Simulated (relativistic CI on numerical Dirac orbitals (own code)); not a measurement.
## Run report: Ti³⁺, relativistic CI calculation

Ti³⁺. Computed at this level: Dirac-Coulomb-Breit CI, KLI orbitals optimised for each configuration, model QED (radiative potential, 1s self-energy scaled to tabulated hydrogen-like ionisation energies), valence Slater integrals scaled by 0.7, multiplet model of photoemission in the sudden approximation in a parametric crystal field (relativistic CI on numerical Dirac orbitals, in-house).

## The input
```
atom Ti  Z=22  charge=3  electrons=19
nucleus A=48  rms_radius_fm=3.5921
hamiltonian dirac-coulomb  breit=on  qed=on  c_scale=1
orbitals kli  potential=per-configuration
slater_scale 0.7
correlation none
mixing on
configurations
  [Ar] 3d
  [Ne] 3s 3p6 3d
end
photoemission 3s T=300 lorentz=1.5 gauss=0.6
crystal_field Oh 10Dq=4100
```

The program writes its results to a structured record and prints no log; tables and figures of this report are taken from that record.

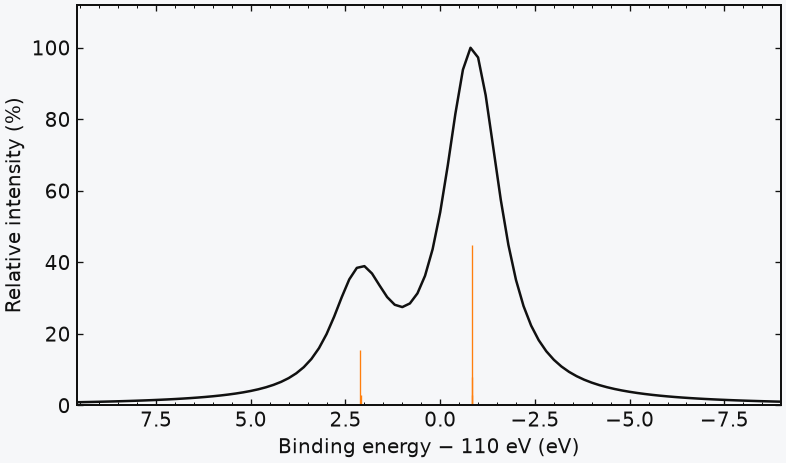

Fig. 1: 3s photoemission of Ti³⁺, [Ar] 3d, in a field of Oh symmetry with 10Dq = 4,100 cm⁻¹. Sticks are the strongest transitions, on a scale of their own. Multiplet model: relativistic Dirac–Coulomb–Breit theory, one configuration a step, Slater integrals scaled by 0.7, 300 K, Voigt broadening (Lorentzian 1.5 eV, Gaussian 0.6 eV full widths), computed with a radial Dirac CI code. The main maxima lie at 109.2 eV (100) and 112.1 eV (39), heights in % of the largest; the centroid is at 109.9 eV. The ground state has S = 0.50.

## Key numbers

| quantity | value |
| --- | --- |
| outcome | converged |
| hardware | 1 CPU thread, shared host |

## Notes

Caveats: free-ion energies without screening by ligands, so binding energies differ from solids by tens of eV; the exchange splitting of an s hole is too large without intra-shell correlation.
